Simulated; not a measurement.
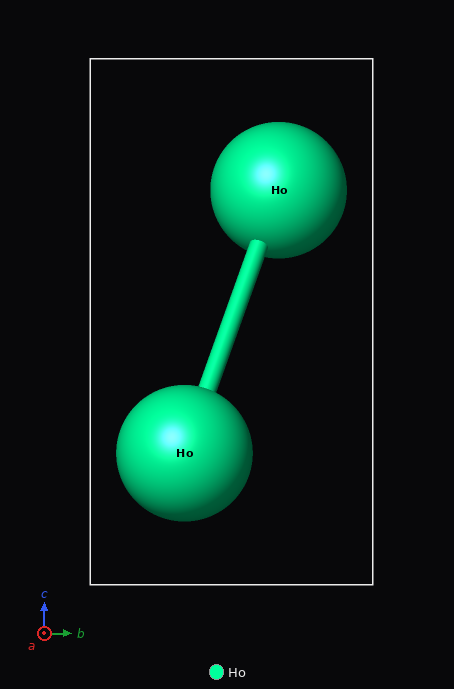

The crystal in a ball-and-stick representation, seen along the a axis. The wireframe shows the conventional unit cell.

The lattice constants are a = 3.432 Å, b = 3.432 Å, c = 5.537 Å, α = 90.00°, β = 90.00°, γ = 120.00°.

Sticks mark Ho–Ho up to 3.81 Å (cut-off distances).

> How many atoms are there in one cell?

2 (holmium), counting shared atoms by their share.

> Describe the bonded network.

The bonds build a three-dimensional framework.

The initial geometry was the standard structure of this element. It was relaxed at fixed volume with DFT LDA, scalar-relativistic, plane waves, PAW.

Run time: the LDA fixed-volume relaxation behind this (2 atoms in its input) needed 88 s of wall time on 4 threads (processor not recorded). The program was a development build.
